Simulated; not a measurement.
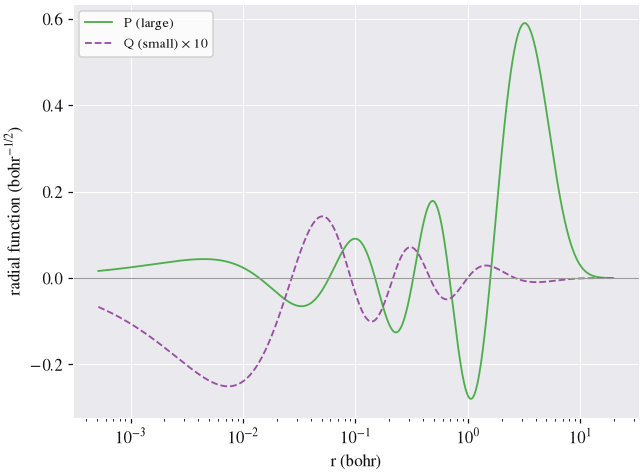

A free Bk atom in the configuration [Rn] 5f8.5 7s1.5 7p1 (5f5/2: 6, 5f7/2: 2.5, 7p1/2: 1). Method: Dirac Kohn-Sham, PBEsol, spin-unpolarised, spherical densities, finite nucleus; computed with the in-house radial solver.

The plot shows the large and small radial components of one occupied spinor.

Question: Which spinor (n, l, j) is it?

Answer: It is 7s1/2. The spinor has κ = −1: the large component has l = 0 and 6 radial nodes (r = 0.0140, 0.0582, 0.150, 0.326, 0.686 and 1.59 bohr), the small one has l = 1. The small component carries 0.0041 % of the norm; ⟨r⟩ = 3.76 bohr and the eigenvalue is −5.16 eV. The nodes of P give n − l − 1 and its extent picks the shell; Q has as many nodes as P for κ < 0 and one more for κ > 0.

Run time: the run behind this needed 0.2 s of wall time on one thread of Arm Neoverse V2. The host was shared with other jobs.
